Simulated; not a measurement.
# SiC: states at the band edges and the Seebeck coefficient

SiC, hexagonal, space group P6₃mc (No. 186), with a = 3.076 Å and c = 5.049 Å. The bands were computed in the unnamed code with r²SCAN on 18 × 18 × 8 k-points. The Boltzmann equation is solved for rigid bands with a constant relaxation time τ.

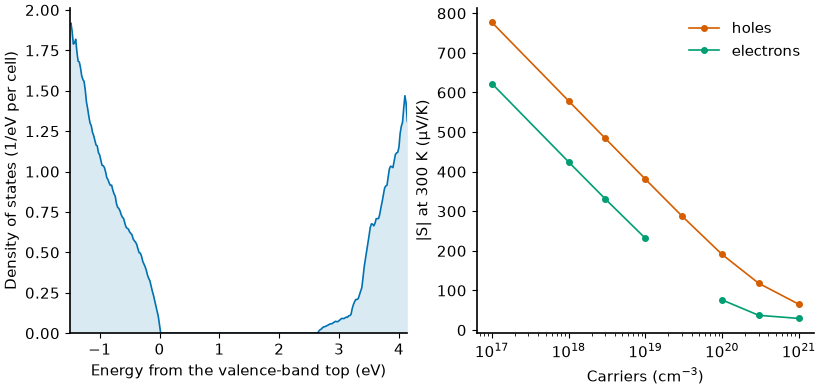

The computed gap is 2.65 eV; gaps from r²SCAN are as a rule too small. Within 0.3 eV of the edges of the gap the cell has 0.088 states below and 0.014 above, both spins counted. Where an edge holds more states, the same number of carriers leaves the Fermi level further out of the band, so |S| is larger for holes: 191 against 76 µV/K for electrons at 10²⁰ cm⁻³. Points that the mesh of k-points doesn't resolve are missing. SiC usually takes another structure.

Wall times in the study that this comes from, which may hold more runs than are used here (unnamed code, r2SCAN, SiC, 4 atoms, cutoff 500 eV), all on 4 threads of Intel Xeon at 2.50GHz (Skylake/Cascade Lake), shared host:

| run | k-mesh | dense mesh | runs | wall time |
| --- | --- | --- | --- | --- |
| SCF | 6×6×4 | – | 1 | 2.6 s |
| cell relaxation | 9×9×4 | – | 2 | 11 to 15 s each |
| SCF, dense-mesh levels and bands, from a saved state | 9×9×4 | 18×18×8 | 1 | 10 s |
| SCF and states at listed k-points, from a saved state | 9×9×4 | – | 3 | 3.4 to 10 s each |

Each time is that of one step. Some steps read the files of earlier runs, which need not all be listed here.
